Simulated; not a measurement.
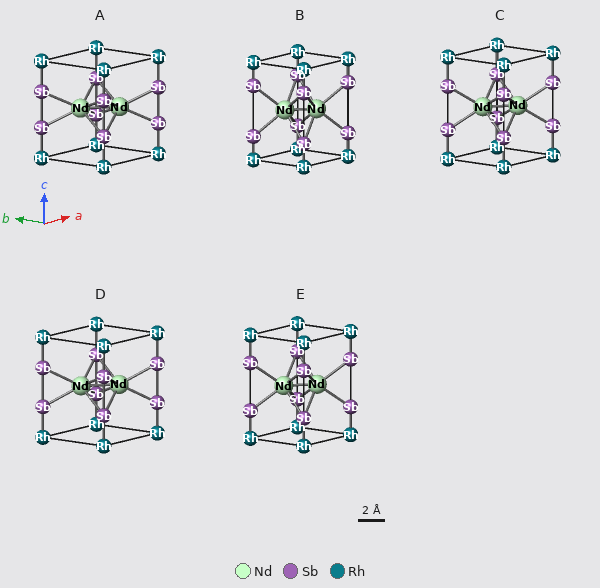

5 geometries from one relaxation of crystalline Nd$_{2}$Sb$_{2}$Rh (a generated structure, set up in P6/mmm) (coarse preliminary run), in shuffled order. A ball-and-stick model of the cell of the calculation, seen from a free direction.

All numbers below come from an electronic-structure code, DFT PBE, scalar-relativistic, plane waves, PAW; 4f electrons in the core of a trivalent norm-conserving potential. Settings: plane-wave cutoff 660 eV; k-point mesh 6 × 6 × 2; occupations gaussian; smearing width 0.1 eV; no spin polarisation; cell and atoms relaxed; force threshold 0.04 eV/Å; at most 70 steps.

Q: Order the frames from highest to lowest energy.

A: B, E, C, D, A. They are steps 0, 2, 3, 5, 11, at +2720 meV per atom, +635 meV per atom, +262 meV per atom, +41.0 meV per atom relative to the last. The largest moves relative to the cell, 0.60 Å, are those of Sb atoms. Nd and Rh stay in place. The drawn cell changes as follows: a = b 4.280 → 5.287 Å (+23.5 %), c 8.038 → 8.006 Å (−0.4 %); the volume changes by +52.0 %. Near-neighbour distances that change, for instance: Sb–Sb 4.186 → 2.971 Å, Rh–Sb 1.926 → 2.517 Å, Nd–Nd 2.471 → 3.052 Å, Nd–Sb 3.238 → 3.395 Å. The space group stays P6/mmm (No. 191). After 9 accepted moves (11 points after the start) the energy has fallen by 2720 meV per atom. The largest force component goes from 22 to 0.0008 eV/Å. Pressure: 58.04 GPa at the start and 0.13 GPa at the end. The SCF was repeated twice at an unchanged geometry on a basis and grid sized afresh for the cell, which shifted the energy by 19.0 meV per atom at most. The run took 2.2 min on 1 thread of Arm Neoverse V2, on a shared host, peak memory 0.61 GiB.

Limits of the set-up: the k-point mesh is coarse for a cell with partly filled bands.
